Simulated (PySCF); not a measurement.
```xyz
10
charge 0, multiplicity 1
C    -1.1761   -0.3479    0.0397
C     0.0541    0.5349   -0.0342
C     1.3375   -0.2394    0.0331
O     1.4674   -1.4096    0.1389
Cl    2.7722    0.8381   -0.0619
H    -2.0883    0.2640    0.0014
H    -1.1900   -0.9317    0.9710
H    -1.2041   -1.0603   -0.7972
H     0.0881    1.2767    0.7817
H     0.0892    1.1330   -0.9601
```

Describe the molecule in this file.

It has 10 atoms: 3 carbon, 5 hydrogen, 1 chlorine and 1 oxygen (C₃H₅ClO). As SMILES it reads `CCC(=O)Cl`. It has no ring. Among its groups: C–Cl bond. This geometry has Cs symmetry. Coordination: 2 C tetrahedral; 1 C trigonal planar.

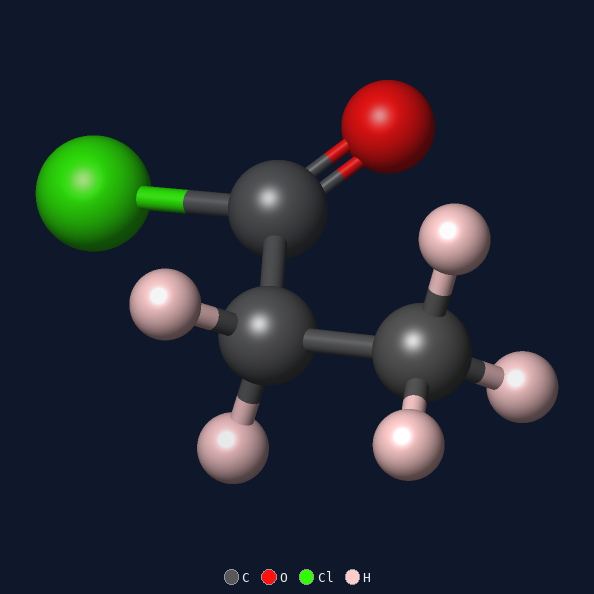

Source: calculation with PySCF.

The B3LYP/pcJ-1 indirect spin-spin coupling run behind this (10 atoms in its input) needed 14 s (wall time) on one thread of Arm Neoverse V1, with a peak memory of 0.78 GiB. The host was shared, so the time is rough.
